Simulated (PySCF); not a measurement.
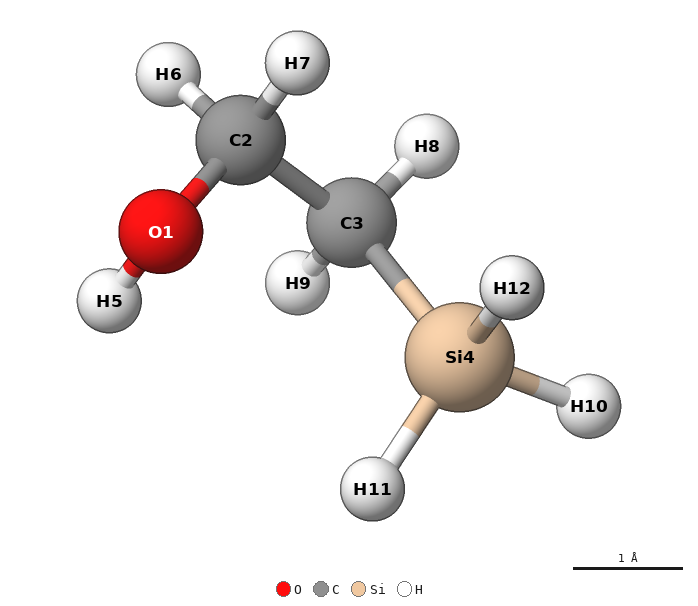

Numbered structure. The computed structure is the end point of a PBE0-D3(BJ)/def2-SVP optimisation. No frequency run is at hand to confirm it as a minimum.

Give these bond angles: C2–O1–H5, O1–C2–C3, O1–C2–H6, O1–C2–H7, C3–C2–H6, C3–C2–H7, C2–C3–Si4, C2–C3–H8, C2–C3–H9, Si4–C3–H8, Si4–C3–H9, C3–Si4–H10, C3–Si4–H11, C3–Si4–H12.

```
     angle  degrees
  C2–O1–H5    108.2
  O1–C2–C3    112.6
  O1–C2–H6    111.5
  O1–C2–H7    105.7
  C3–C2–H6    110.7
  C3–C2–H7    109.5
 C2–C3–Si4    112.3
  C2–C3–H8    110.4
  C2–C3–H9    110.8
 Si4–C3–H8    109.3
 Si4–C3–H9    108.1
C3–Si4–H10    109.1
C3–Si4–H11    111.9
C3–Si4–H12    110.4
```

The PBE0-D3(BJ)/def2-SVP geometry optimisation behind this (12 atoms in its input) took 15 s of wall time on one thread (processor not recorded).
